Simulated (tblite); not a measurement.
# Run report: C6H11GaO, geometry relaxation (part 2 of 3)

C6H11GaO; GFN2-xTB geometry optimisation, gas phase (tblite 0.8.0). It belongs to a series of runs on one base structure; here: H on C replaced by isopropenyl.

Geometry of the input (Å):
```
C  1.8672  1.1829  -1.1347
C  1.6551  0.3697  -0.1267
C  2.8687  -0.0005  0.7255
C  0.3458  -0.2097  0.2405
O  -0.7100  0.1857  -0.5948
C  -1.9723  -0.3303  -0.3079
C  -2.2662  -1.6100  -0.4090
Ga -3.2950  0.9282  0.2787
H  2.8508  1.5727  -1.3454
H  1.0150  1.4683  -1.7566
H  2.5650  0.2405  1.7818
H  3.7455  0.5588  0.3925
H  2.9705  -1.0926  0.6592
H  0.3609  -1.3216  0.2795
H  0.0742  0.1659  1.2621
H  -3.2735  -1.9039  -0.1384
H  -1.5612  -2.3687  -0.7225
H  -3.6936  1.7204  -0.8778
H  -3.5566  0.4535  1.7866
```

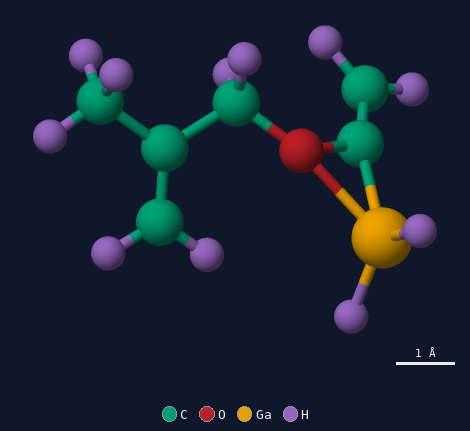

Fig. 1: The geometry at step 123 of the log (ball-and-stick view, seen at a tilt).

Trajectory as extended XYZ, continued:
```
19
Properties=species:S:1:pos:R:3:forces:R:3 step=61 energy=-642.90098
C     1.3125    1.2169   -1.0583   -0.0750   0.0250   0.0490
C     1.4652    0.3628   -0.0597    0.0560   0.0350  -0.0580
C     2.7813    0.1286    0.6219    0.0240   0.0310   0.0440
C     0.3342   -0.4792    0.4921    0.0890   0.0410  -0.0200
O    -0.9422    0.1240    0.3066    0.0080  -0.0250  -0.0470
C    -2.0105   -0.6067   -0.2574    0.0510  -0.1020  -0.0390
C    -2.0706   -1.9213   -0.4066   -0.0400  -0.1050  -0.0640
Ga   -2.9048    1.1447   -0.0319    0.0270  -0.0610   0.0850
H     2.1200    1.8245   -1.4323    0.0290  -0.1090   0.0490
H     0.3576    1.3710   -1.5326   -0.1120  -0.0080   0.0130
H     2.7322    0.4875    1.6481   -0.0050   0.0200   0.0740
H     3.5876    0.6540    0.1182   -0.0480   0.0100  -0.0540
H     3.0274   -0.9321    0.6593   -0.0660  -0.0120  -0.0530
H     0.3405   -1.4548   -0.0093    0.0540   0.0390   0.0400
H     0.5071   -0.6306    1.5653   -0.0900  -0.0600   0.0040
H    -2.9275   -2.3566   -0.8988    0.0020   0.0790   0.1250
H    -1.3143   -2.6339   -0.0979    0.0380   0.0980  -0.0720
H    -2.3276    2.4411   -0.6484    0.0720   0.0560  -0.0680
H    -4.0779    1.2693    1.0141   -0.0140   0.0470  -0.0100
19
Properties=species:S:1:pos:R:3:forces:R:3 step=72 energy=-642.93199
C     1.2128    1.2149   -0.9955   -0.0050   0.0440  -0.0270
C     1.4399    0.3579   -0.0154    0.0010   0.0100  -0.0230
C     2.7867    0.1633    0.6088    0.0040   0.0020   0.0080
C     0.3489   -0.5342    0.5263    0.0050   0.0220  -0.0070
O    -0.9282    0.0685    0.3522    0.0190  -0.0250   0.0160
C    -2.0015   -0.6302   -0.2349   -0.0440  -0.0210   0.0270
C    -2.0740   -1.9380   -0.4239    0.0050   0.0150  -0.0050
Ga   -2.8192    1.1707   -0.0512    0.0210  -0.0210  -0.0170
H     1.9980    1.8312   -1.3948    0.0170   0.0370  -0.0100
H     0.2322    1.3423   -1.4294    0.0010  -0.0040   0.0030
H     2.7887    0.5408    1.6300   -0.0300  -0.0110   0.0460
H     3.5484    0.6951    0.0480    0.0260   0.0090  -0.0260
H     3.0433   -0.8936    0.6413    0.0110  -0.0340   0.0050
H     0.3838   -1.4855   -0.0177   -0.0260  -0.0010   0.0310
H     0.5108   -0.7359    1.5934   -0.0150   0.0180  -0.0160
H    -2.9565   -2.3476   -0.8846    0.0100  -0.0240   0.0100
H    -1.3020   -2.6473   -0.1546   -0.0190   0.0000  -0.0340
H    -2.1570    2.4302   -0.6867    0.0430  -0.0410  -0.0140
H    -4.0650    1.4066    0.8811   -0.0250   0.0260   0.0360
19
Properties=species:S:1:pos:R:3:forces:R:3 step=82 energy=-642.93936
C     1.2112    1.2323   -0.9956   -0.0080  -0.0050  -0.0060
C     1.4390    0.3658   -0.0237   -0.0100  -0.0100   0.0150
C     2.7824    0.1627    0.6083    0.0040  -0.0110   0.0070
C     0.3465   -0.5249    0.5221   -0.0060  -0.0120  -0.0110
O    -0.9363    0.0625    0.3427    0.0050   0.0090   0.0240
C    -2.0211   -0.6496   -0.2110    0.0090   0.0000   0.0060
C    -2.0779   -1.9530   -0.4286    0.0030   0.0040   0.0060
Ga   -2.8129    1.1633   -0.0357    0.0010  -0.0050  -0.0090
H     1.9887    1.8575   -1.3968    0.0300   0.0050   0.0170
H     0.2285    1.3535   -1.4244   -0.0250   0.0160  -0.0190
H     2.7734    0.5259    1.6356   -0.0130   0.0070   0.0080
H     3.5522    0.6970    0.0594   -0.0090   0.0120  -0.0040
H     3.0389   -0.8954    0.6349   -0.0110  -0.0130  -0.0170
H     0.3803   -1.4864   -0.0013    0.0240  -0.0150  -0.0180
H     0.5068   -0.7108    1.5922   -0.0030   0.0230   0.0020
H    -2.9718   -2.3708   -0.8591    0.0090  -0.0100   0.0000
H    -1.2845   -2.6548   -0.2085   -0.0080  -0.0110  -0.0030
H    -2.0940    2.3717   -0.7027   -0.0040   0.0040  -0.0100
H    -4.0591    1.4626    0.8846    0.0110   0.0130   0.0100
19
Properties=species:S:1:pos:R:3:forces:R:3 step=92 energy=-642.94110
C     1.2072    1.2395   -0.9919   -0.0030   0.0100   0.0020
C     1.4317    0.3648   -0.0267   -0.0060   0.0080   0.0260
C     2.7751    0.1630    0.6041    0.0060  -0.0030   0.0130
C     0.3472   -0.5297    0.5248   -0.0130  -0.0090  -0.0030
O    -0.9382    0.0532    0.3537   -0.0090   0.0100  -0.0130
C    -2.0235   -0.6569   -0.2020   -0.0040  -0.0060  -0.0050
C    -2.0815   -1.9586   -0.4286   -0.0020  -0.0110   0.0010
Ga   -2.8052    1.1612   -0.0420    0.0080  -0.0020   0.0120
H     1.9931    1.8678   -1.3724    0.0100   0.0030  -0.0210
H     0.2299    1.3714   -1.4302   -0.0210  -0.0030   0.0070
H     2.7591    0.5175    1.6344    0.0120   0.0000   0.0070
H     3.5405    0.7079    0.0597    0.0090   0.0020   0.0100
H     3.0352   -0.8944    0.6203    0.0060  -0.0050  -0.0100
H     0.3885   -1.4939    0.0063   -0.0170  -0.0080  -0.0120
H     0.5143   -0.7065    1.5958   -0.0020   0.0040  -0.0090
H    -2.9779   -2.3723   -0.8583    0.0100  -0.0050  -0.0020
H    -1.2902   -2.6653   -0.2172    0.0060   0.0010   0.0080
H    -2.0936    2.3526   -0.7457   -0.0080   0.0090  -0.0120
H    -4.0215    1.4877    0.9084    0.0160   0.0070   0.0020
19
Properties=species:S:1:pos:R:3:forces:R:3 step=102 energy=-642.95147
C     1.2019    1.2893   -0.9435    0.0010  -0.0150  -0.0540
C     1.4039    0.3738   -0.0113   -0.0260   0.0820   0.0900
C     2.7509    0.1594    0.6107    0.0230  -0.0250  -0.0220
C     0.3147   -0.5297    0.5165   -0.0350   0.0120   0.0410
O    -0.9754    0.0408    0.3320   -0.0160   0.0190  -0.0460
C    -2.0767   -0.6949   -0.2074    0.0290  -0.0090   0.0010
C    -2.1038   -1.9994   -0.4208    0.0080  -0.0190  -0.0090
Ga   -2.7121    1.1773   -0.0658   -0.0900  -0.0220  -0.0130
H     2.0131    1.8994   -1.2996    0.0040   0.0570   0.0050
H     0.2413    1.4692   -1.3999   -0.0800  -0.0680   0.0200
H     2.7485    0.4096    1.6732   -0.1030  -0.0460  -0.0720
H     3.4916    0.7848    0.1197    0.0250  -0.0570   0.0000
H     3.0375   -0.8854    0.5086    0.0790  -0.0280   0.0430
H     0.3480   -1.4996    0.0067    0.0940   0.0510  -0.0450
H     0.4761   -0.7024    1.5891   -0.0300  -0.0140   0.0120
H    -2.9957   -2.4473   -0.8283    0.0370   0.0550   0.0110
H    -1.2908   -2.6870   -0.2235   -0.0030   0.0280   0.0250
H    -2.2544    2.2489   -1.1002   -0.0040  -0.0220   0.0360
H    -3.6283    1.6025    1.1362    0.0860   0.0220  -0.0240
19
Properties=species:S:1:pos:R:3:forces:R:3 step=113 energy=-642.97468
C     1.1841    1.3259   -0.8977   -0.0010  -0.0550  -0.0470
C     1.3945    0.3912    0.0137   -0.0080   0.0030   0.0190
C     2.7442    0.1416    0.6165    0.0070   0.0020   0.0020
C     0.2975   -0.5239    0.5061    0.0100  -0.0170  -0.0030
O    -0.9899    0.0406    0.2874    0.0450  -0.0050   0.0070
C    -2.0965   -0.7128   -0.2093    0.0180  -0.0090   0.0190
C    -2.1116   -2.0193   -0.4101   -0.0080   0.0320   0.0170
Ga   -2.7035    1.1720   -0.1111    0.0260   0.0040   0.0040
H     1.9851    1.9495   -1.2539   -0.0150   0.0390   0.0130
H     0.2121    1.4903   -1.3391   -0.0150   0.0240   0.0160
H     2.7190    0.3094    1.6930   -0.0080  -0.0150  -0.0200
H     3.4783    0.8092    0.1755    0.0190   0.0150   0.0240
H     3.0676   -0.8845    0.4433   -0.0690  -0.0150   0.0160
H     0.3769   -1.4792   -0.0275   -0.0260   0.0200   0.0050
H     0.4192   -0.7161    1.5816    0.0180  -0.0020  -0.0410
H    -3.0091   -2.4724   -0.7948    0.0070  -0.0160   0.0070
H    -1.2879   -2.6949   -0.2186    0.0010   0.0260  -0.0040
H    -2.4358    2.1460   -1.2998   -0.0170  -0.0130   0.0120
H    -3.2541    1.7367    1.2372    0.0160  -0.0190  -0.0460
19
Properties=species:S:1:pos:R:3:forces:R:3 step=123 energy=-642.98023
C     1.1631    1.3454   -0.8821    0.0010   0.0030   0.0210
C     1.3844    0.4003    0.0161    0.0000  -0.0120  -0.0110
C     2.7306    0.1354    0.6183   -0.0140   0.0050   0.0000
C     0.2983   -0.5326    0.4970    0.0160  -0.0010  -0.0220
O    -0.9887    0.0317    0.2972    0.0250   0.0170   0.0150
C    -2.1000   -0.7194   -0.1900   -0.0340   0.0030   0.0180
C    -2.1106   -2.0251   -0.3936    0.0020   0.0180  -0.0010
Ga   -2.6687    1.1794   -0.1327    0.0080  -0.0270  -0.0190
H     1.9518    1.9951   -1.2196   -0.0080   0.0000  -0.0020
H     0.1848    1.5118   -1.3125    0.0200   0.0070   0.0100
H     2.6921    0.2644    1.6992    0.0080  -0.0010   0.0020
H     3.4739    0.8141    0.2114    0.0050  -0.0030  -0.0050
H     3.0402   -0.8892    0.4146    0.0000   0.0000   0.0090
H     0.3739   -1.4780   -0.0532    0.0070   0.0070  -0.0160
H     0.4341   -0.7424    1.5666   -0.0110  -0.0110  -0.0090
H    -3.0056   -2.4891   -0.7694   -0.0140   0.0000   0.0030
H    -1.2769   -2.6910   -0.2155    0.0100  -0.0050   0.0120
H    -2.5051    2.0917   -1.3872   -0.0060  -0.0050  -0.0020
H    -3.0814    1.8068    1.2279   -0.0150   0.0040  -0.0010
19
Properties=species:S:1:pos:R:3:forces:R:3 step=133 energy=-642.98353
C     1.1762    1.3679   -0.8654   -0.0310   0.0100   0.0470
C     1.3955    0.4039    0.0132   -0.0220  -0.0030   0.0010
C     2.7332    0.1220    0.6245   -0.0120   0.0370  -0.0060
C     0.3059   -0.5393    0.4642    0.0160  -0.0140  -0.0120
O    -0.9805    0.0367    0.2968    0.0400   0.0000  -0.0250
C    -2.1020   -0.7193   -0.1542   -0.0360   0.0260  -0.0230
C    -2.1102   -2.0239   -0.3639   -0.0190   0.0290   0.0070
Ga   -2.6755    1.1773   -0.1438   -0.0190  -0.0120  -0.0070
H     1.9544    2.0354   -1.1937    0.0030  -0.0440   0.0280
H     0.1922    1.5369   -1.2817    0.0150   0.0230  -0.0280
H     2.6876    0.2641    1.7036    0.0110  -0.0140   0.0040
H     3.4832    0.7918    0.2175    0.0540  -0.0100  -0.0150
H     3.0305   -0.9091    0.4334   -0.0010   0.0300   0.0040
H     0.3775   -1.4610   -0.1275   -0.0150   0.0240   0.0030
H     0.4445   -0.7948    1.5234    0.0110  -0.0130  -0.0100
H    -3.0177   -2.4845   -0.7138    0.0140  -0.0370   0.0020
H    -1.2673   -2.6839   -0.2097   -0.0210  -0.0280   0.0150
H    -2.5573    2.0505   -1.4348    0.0060  -0.0180   0.0250
H    -3.0800    1.8386    1.2044    0.0060   0.0130  -0.0100
19
Properties=species:S:1:pos:R:3:forces:R:3 step=143 energy=-642.99395
C     1.2091    1.4575   -0.7822   -0.0100  -0.0110   0.0400
C     1.4079    0.4235    0.0179   -0.0030   0.0010  -0.0100
C     2.7330    0.0986    0.6376   -0.0010   0.0100  -0.0020
C     0.3104   -0.5589    0.3476    0.0590  -0.0640  -0.0180
O    -0.9709    0.0445    0.2531    0.0300  -0.0360  -0.0650
C    -2.1220   -0.7274   -0.0709   -0.0690   0.0320  -0.0220
C    -2.1289   -2.0359   -0.2593   -0.0370   0.0070   0.0420
Ga   -2.7125    1.1619   -0.1765    0.0320  -0.0020  -0.0040
H     2.0036    2.1390   -1.0315   -0.0290   0.0110   0.0070
H     0.2366    1.6621   -1.2088    0.0170   0.0400  -0.0230
H     2.6840    0.2460    1.7158   -0.0070  -0.0530   0.0160
H     3.5180    0.7372    0.2443   -0.0190   0.0240  -0.0440
H     2.9963   -0.9407    0.4446   -0.0040   0.0060   0.0360
H     0.3714   -1.3951   -0.3659    0.0000   0.0590   0.0310
H     0.4495   -0.9612    1.3615   -0.0140   0.0310  -0.0300
H    -3.0509   -2.5340   -0.5056   -0.0110   0.0410  -0.0160
H    -1.2633   -2.6742   -0.1692    0.0480  -0.0690   0.0480
H    -2.7326    1.8678   -1.5761    0.0070  -0.0010   0.0420
H    -2.9485    1.9985    1.1160    0.0120  -0.0260  -0.0290
19
Properties=species:S:1:pos:R:3:forces:R:3 step=154 energy=-643.00791
C     1.2398    1.5507   -0.6730   -0.0020  -0.0110   0.0220
C     1.4179    0.4330    0.0103    0.0460   0.0050   0.0060
C     2.7207    0.0641    0.6510    0.0360  -0.0120  -0.0020
C     0.3218   -0.5838    0.1866    0.0050  -0.0400   0.0170
O    -0.9484    0.0410    0.1009   -0.0130  -0.0360  -0.0070
C    -2.1326   -0.7316   -0.0411   -0.0020   0.0070   0.0070
C    -2.1555   -2.0510   -0.1196   -0.0030  -0.0160  -0.0090
Ga   -2.7125    1.1549   -0.2226    0.0110  -0.0370  -0.0650
H     2.0310    2.2689   -0.7922    0.0110   0.0200  -0.0220
H     0.2921    1.7927   -1.1314   -0.0400   0.0470  -0.0040
H     2.6604    0.1806    1.7334   -0.0270   0.0130  -0.0230
H     3.5169    0.7004    0.2762    0.0260  -0.0060   0.0390
H     2.9692   -0.9760    0.4448   -0.0020   0.0100  -0.0240
H     0.4118   -1.3503   -0.5983   -0.0210   0.0330  -0.0090
H     0.4209   -1.0792    1.1628   -0.0230   0.0160  -0.0060
H    -3.0932   -2.5600   -0.2570   -0.0380   0.0060   0.0380
H    -1.2799   -2.6815   -0.0626    0.0150  -0.0290   0.0190
H    -3.0311    1.7029   -1.6545    0.0210   0.0390  -0.0110
H    -2.6592    2.1334    0.9789   -0.0020  -0.0090   0.0350
19
Properties=species:S:1:pos:R:3:forces:R:3 step=164 energy=-643.01981
C     1.2320    1.6131   -0.5990   -0.0050   0.0240  -0.0280
C     1.4154    0.4453   -0.0072    0.0220  -0.0350   0.0400
C     2.7108    0.0539    0.6395    0.0030  -0.0160   0.0110
C     0.3283   -0.5962    0.0898    0.0120   0.0100  -0.0070
O    -0.9448    0.0149   -0.0328    0.0110   0.0160  -0.0070
C    -2.1405   -0.7532   -0.0462    0.0000  -0.0010  -0.0030
C    -2.1832   -2.0743   -0.0247    0.0110  -0.0090   0.0150
Ga   -2.6804    1.1407   -0.2803    0.0140  -0.0280  -0.0170
H     2.0283    2.3329   -0.6724   -0.0040   0.0270   0.0270
H     0.2841    1.9037   -1.0320   -0.0030  -0.0320  -0.0110
H     2.6206    0.1533    1.7216    0.0000  -0.0310  -0.0040
H     3.5232    0.6929    0.3070   -0.0180   0.0250  -0.0180
H     2.9632   -0.9813    0.4178   -0.0210  -0.0080  -0.0200
H     0.4614   -1.3351   -0.7146    0.0000  -0.0030  -0.0030
H     0.3881   -1.1186    1.0548    0.0060   0.0160  -0.0110
H    -3.1397   -2.5668   -0.0381   -0.0180  -0.0230  -0.0110
H    -1.3166   -2.7211    0.0075    0.0020   0.0310   0.0340
H    -3.0027    1.6822   -1.7110    0.0130   0.0150  -0.0130
H    -2.5573    2.1231    0.9129   -0.0260   0.0210   0.0260
19
Properties=species:S:1:pos:R:3:forces:R:3 step=174 energy=-643.02931
C     1.2098    1.6152   -0.6048   -0.0080   0.0460  -0.0640
C     1.4074    0.4513   -0.0101   -0.0200  -0.0170   0.0280
C     2.7108    0.0649    0.6202   -0.0030  -0.0020  -0.0030
C     0.3264   -0.5960    0.1070   -0.0120   0.0220  -0.0090
O    -0.9512    0.0030   -0.0345   -0.0110  -0.0240  -0.0090
C    -2.1493   -0.7700   -0.0897    0.0280  -0.0080   0.0100
C    -2.1942   -2.0894   -0.0155   -0.0120  -0.0100   0.0150
Ga   -2.6507    1.1373   -0.2972    0.0120   0.0170  -0.0090
H     1.9946    2.3489   -0.6899   -0.0350  -0.0430   0.0360
H     0.2556    1.8845   -1.0385    0.0040   0.0050   0.0050
H     2.6280    0.1391    1.7049    0.0200  -0.0300  -0.0140
H     3.5094    0.7224    0.2895   -0.0070   0.0000   0.0100
H     2.9675   -0.9623    0.3694    0.0180  -0.0120   0.0030
H     0.4620   -1.3513   -0.6825    0.0090   0.0030   0.0450
H     0.3926   -1.0898    1.0871   -0.0080  -0.0130  -0.0410
H    -3.1489   -2.5891   -0.0699    0.0690   0.0390   0.0030
H    -1.3296   -2.7304    0.1024   -0.0160   0.0400  -0.0060
H    -2.7291    1.7766   -1.7187   -0.0030  -0.0150  -0.0020
H    -2.7209    2.0442    0.9634   -0.0260   0.0010   0.0000
```

The GFN2-xTB geometry optimisation behind this (19 atoms in its input) took 3.2 s (wall time) on one thread of Arm Neoverse N1, with a peak memory of 0.18 GiB. The host was shared, so the time is rough.
